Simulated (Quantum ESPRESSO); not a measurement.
# Ni₃Fe: fixed-moment calculation

Ni₃Fe (space group Pm3̄m, No. 221), with a = 3.553 Å. The total spin moment was held at a series of values (the cell holds 4 atoms), computed with PBE in Quantum ESPRESSO (a plane-wave cutoff of 544 eV and 8 × 8 × 8 k-points). The second plot shows the slope dE/dM, which is the magnetic field needed to hold each moment. Energies count from the state without a moment.

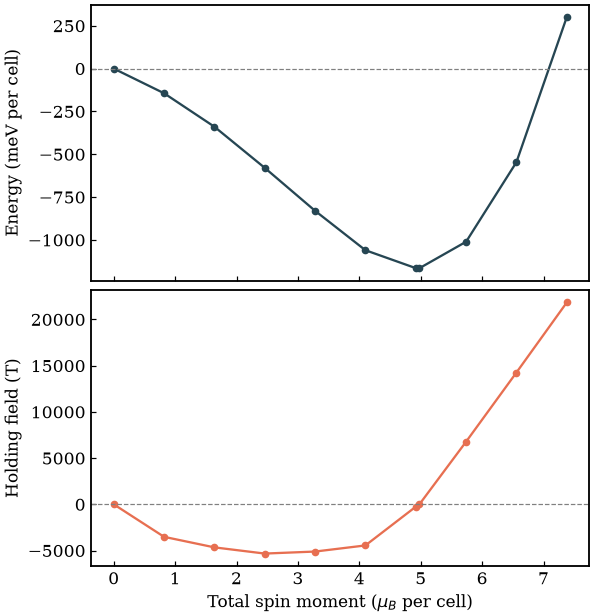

The energy falls as soon as a moment forms, so the state without spin is unstable, as by Stoner's criterion. A run with a free moment settles at 4.98 μB per cell, where the slope vanishes. The lowest point of the curve is 1170 meV below the state without spin. Holding 7.38 μB would take about 22000 T, far more than any laboratory magnet gives. The real crystal is a ferromagnet.

Wall times in the study that this comes from, which may hold more runs than are used here (Quantum ESPRESSO's pw.x, SCF, PBE, spin-polarised, FeNi3, 4 atoms, k-mesh 8×8×8, cutoff 544.2 eV): 11 runs, 30 to 45 s each, on 4 MPI ranks of Arm Neoverse V2, shared host.

[This study's Quantum ESPRESSO runs used version 7.5.]
